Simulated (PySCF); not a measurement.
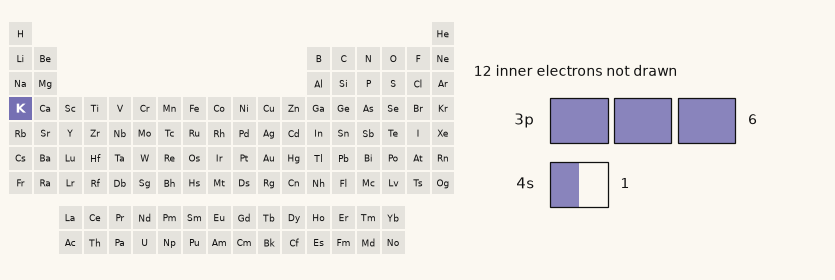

Left, the place of potassium in the periodic table; right, the outer shells of the nominal configuration: a box for each of the 2l + 1 orbitals, shaded by the share of the shell that is filled, with the electron count at the right.

K: atomic calculation

System: K, configuration 1s2 2s2 2p6 3s2 3p6 4s1, multiplicity 2.
Method: unrestricted HF, STO-3G, non-relativistic, point nucleus (PySCF).

Input file:
```python
from pyscf import gto, scf, dft, mp, cc
import basis_set_exchange as bse
mol = gto.M(atom="K 0 0 0", charge=0, spin=1, symmetry="D2h",
            basis=gto.basis.parse(bse.get_basis("STO-3G", elements=["K"], fmt="nwchem", header=False)))
mf = scf.UHF(mol)
mf.irrep_nelec = {'Ag': (4, 3), 'B1u': (2, 2), 'B2u': (2, 2), 'B3u': (2, 2)}
mf.kernel()
```

The script is an equivalent of what the driver set up; the driver started from orbitals of its own, so the log can be shorter than this script's would be, and it computed the properties (radii, ⟨L²⟩, response) afterwards. It held the occupations shell by shell, which the script's counts by irreducible representation don't always enforce.

Hardware: 1 thread of Intel Xeon, 163 GiB of memory available, shared host.

Launched within a batch (the task file carries these settings):
```bash
OMP_NUM_THREADS=1 python <driver script> TASK.json OUT
```

Log (extracts):
```
damping factor = 0
level_shift factor = 0
DIIS = <class 'pyscf.scf.diis.CDIIS'>
diis_start_cycle = 1
diis_space = 10
diis_damp = 0
SCF conv_tol = 1e-09
SCF conv_tol_grad = None
number electrons alpha = 10  beta = 9
cycle= 1 E= -593.077768957155  delta_E= -6.4e-11  |g|= 1.62e-06  |ddm|= 1.24e-05
converged SCF energy = -593.077768957155  <S^2> = 0.75104152  2S+1 = 2.0010412
```

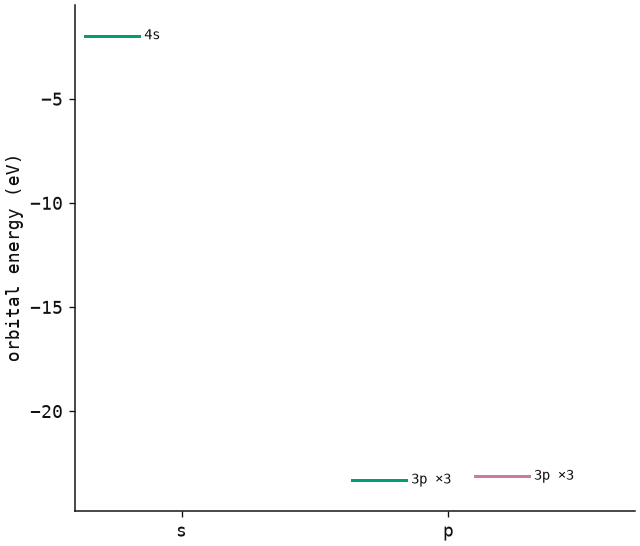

Orbital energies of the mean field, from the top down to −23.3 eV, by angular momentum, α spin at the left of each column and β at the right; ×n counts the orbitals under one label. The highest filled orbital is 4s α at −1.97 eV, the lowest empty one s β at 5.45 eV.

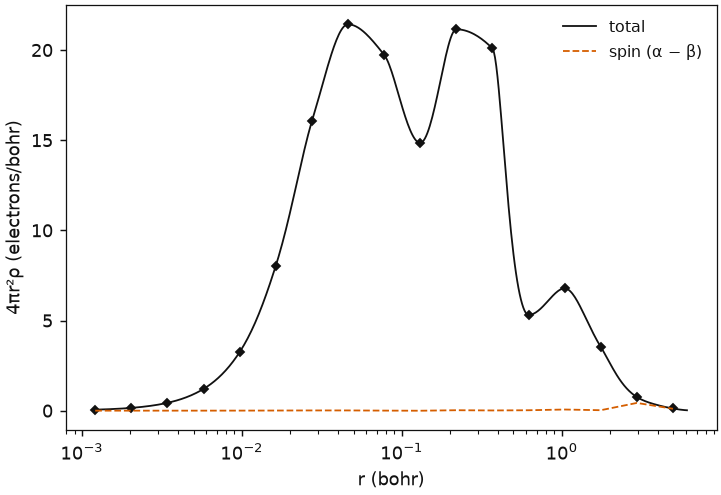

Spherically averaged radial density 4πr²ρ of the mean field and its spin part; markers are the stored points, which are sparse, and the line is a monotone interpolation between them. The largest stored value is 21.4 electrons/bohr at r = 0.046 bohr. Root-mean-square radii of the shells: 1s 0.0950, 2p 0.391, 2s 0.413, 3s 1.40, 3p 1.61, 4s 3.50 bohr.

What the run reported:

| quantity | value |
| --- | --- |
| outcome | converged |
| total energy | −593.077769 hartree |
| kinetic energy | 593.309662 hartree |
| −E/T (1 by the virial theorem at the basis-set limit) | 0.9996 |
| ⟨S²⟩ | 0.751 |
| SCF iterations | 1 |

What is odd here:

The input is odd on purpose: minimal basis. The program ran to the end. Its numbers are those of this setting; this run alone doesn't show how far the oddity moves them.

Timing: the PySCF run behind this took 0.03 s of wall time on one thread of Intel Xeon Platinum 8488C. The machine was shared, so the time is rough. Work shared with other runs, such as the integrals, isn't counted.
